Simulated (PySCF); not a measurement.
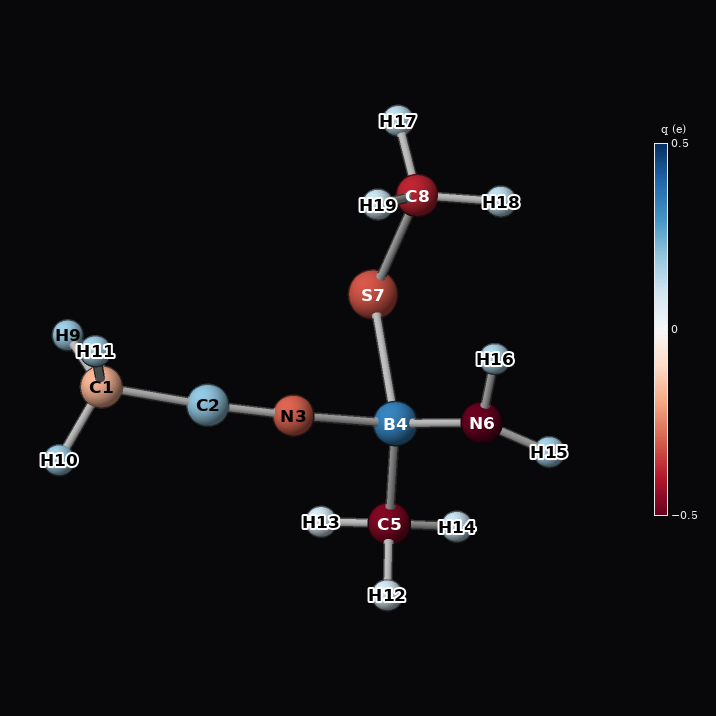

Atoms are coloured by their Mulliken charges. The computed structure is the end point of a GFN2-xTB optimisation. No frequency run is at hand to confirm it as a minimum. Level of theory: PBE0/pcSseg-1, gas phase (PySCF 2.14.0).

Give the Mulliken charges atom by atom.

```csv
atom,value (e)
C1,−0.18
C2,0.20
N3,−0.29
B4,0.34
C5,−0.47
N6,−0.50
S7,−0.31
C8,−0.38
H9,0.19
H10,0.18
H11,0.18
H12,0.10
H13,0.10
H14,0.12
H15,0.17
H16,0.16
H17,0.14
H18,0.13
H19,0.11
```

Mulliken values depend strongly on the basis set and can even reverse the polarity of a bond. The geometry is semi-empirical. Around B such bond lengths and angles can be off by a tenth of an ångström or more and by several degrees, and values that hang on the shape move with them.

The PBE0/pcSseg-1 NMR shielding run behind this (19 atoms in its input) took 39 s (wall time) on one thread of Intel Xeon 6975P-C, with a peak memory of 0.88 GiB. The host was shared with other jobs, which can slow a run.
